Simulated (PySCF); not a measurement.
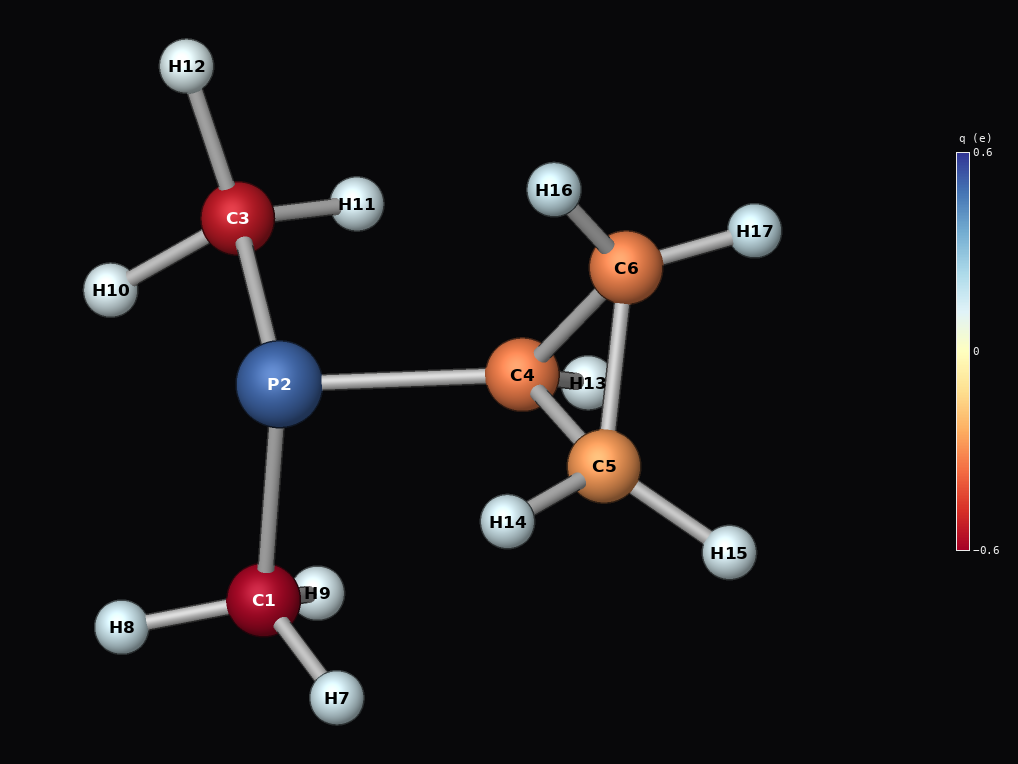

Atoms are coloured by their IAO charges. Geometry: a distorted geometry made from a computed GFN2-xTB structure, not a minimum. Method: PBE0/pcSseg-1, gas phase (PySCF 2.14.0).

Which atom carries the highest charge (most positive or least negative)?

Answer. P2 (0.50 e).

And the lowest?

Answer. C1 (−0.58 e).

Give the IAO charges atom by atom.

```csv
atom,value (e)
C1,−0.58
P2,0.50
C3,−0.53
C4,−0.32
C5,−0.27
C6,−0.31
H7,0.15
H8,0.15
H9,0.12
H10,0.12
H11,0.13
H12,0.12
H13,0.12
H14,0.14
H15,0.13
H16,0.16
H17,0.16
```

Cost: the PBE0/pcSseg-1 NMR shielding run behind this (17 atoms in its input) took 41 s of wall time on one thread (processor not recorded).
